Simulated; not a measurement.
# Single-point calculation, with input and output: CH$_{4}$P$_{2}$S

System: CH$_{4}$P$_{2}$S, SMILES P#P.CS.
Method: revPBE0/def2-SVP, RKS.

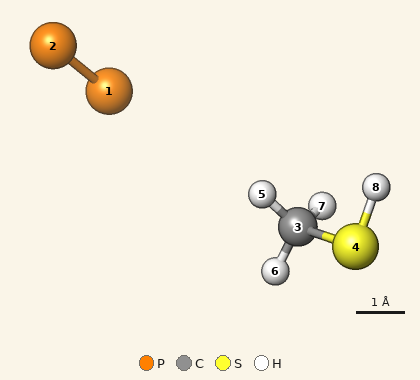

Figure 1. The input geometry (ball-and-stick view, seen at a tilt; atoms are numbered from 1 in the order of the input). Bond lengths as drawn: C–H 1.09 Å, C–S 1.82 Å, H–S 1.33 Å and P–P 1.92 Å.

Input file:
```yaml
crystal:
  periodic: [false, false, false]
  atoms:
    - symbol: P
      position_ang: [1.033400, 2.727660, 0.655530]
    - symbol: P
      position_ang: [0.890530, 2.435110, 2.549360]
    - symbol: C
      position_ang: [-1.207430, -2.488770, -1.823470]
    - symbol: S
      position_ang: [-1.564890, -4.218190, -2.266880]
    - symbol: H
      position_ang: [-1.098430, -2.401330, -0.746290]
    - symbol: H
      position_ang: [-2.058070, -1.904040, -2.158200]
    - symbol: H
      position_ang: [-0.307010, -2.158020, -2.332580]
    - symbol: H
      position_ang: [-0.433680, -4.726950, -1.782700]
basis:
  gaussian:
    orbitals: def2-SVP
hamiltonian:
  xc: {name: revPBE0}
```

Machine: 1 thread of Intel Xeon @ 2.50GHz (Skylake/Cascade Lake), 189 GiB of memory available, shared host.

Command:
```bash
dft run run.yaml --threads 1 --pin off --max-ram 2610MiB --events-out events.jsonl --progress --plain --runs-dir runs
```

Output:
```
Functional definition: revPBE0
  name "revPBE0"
  parameter a = 0.25
  parameter kappa = 1.245
  parameter beta = 0.06672455060314922
  exchange = (1 - a)*pbe_x(kappa = kappa, mu = beta*pi^2/3) + a*exact_x
  correlation = pbe_c(beta = beta)
833 factors; integrals over basis functions are off by at most 1.4e-3 eV
mean field evaluation 1: about -30496.3458 eV, gradient 3.2e1 eV
mean field evaluation 2: about -30495.7550 eV, gradient 3.4e1 eV
mean field evaluation 4: about -30498.8984 eV, gradient 6.4e-1 eV
mean field evaluation 8: about -30499.0148 eV, gradient 4.5e-1 eV
mean field evaluation 16: about -30499.0155 eV, gradient 3.6e-5 eV
mean field -30499.01550840 eV, -1120.8181469585 hartree, gradient 3.6e-5 eV, S^2 0.000000; 0 other end points of the search recorded, 0 dependent functions left out
reference -30499.01554564 eV, -1120.8181483271 hartree; 28, 28 occupied and 60, 60 virtual orbitals, 833 factors
Total energy: -30499.01554564 eV, -1120.8181483271 hartree
```

Results in brief:

| quantity | value |
| --- | --- |
| outcome | converged |
| total energy | −1120.818148 hartree |
| basis functions | 88 |
| SCF solution under orbital rotations | stable |
| wall time | 3.9 s |
| peak memory | 0.16 GiB |
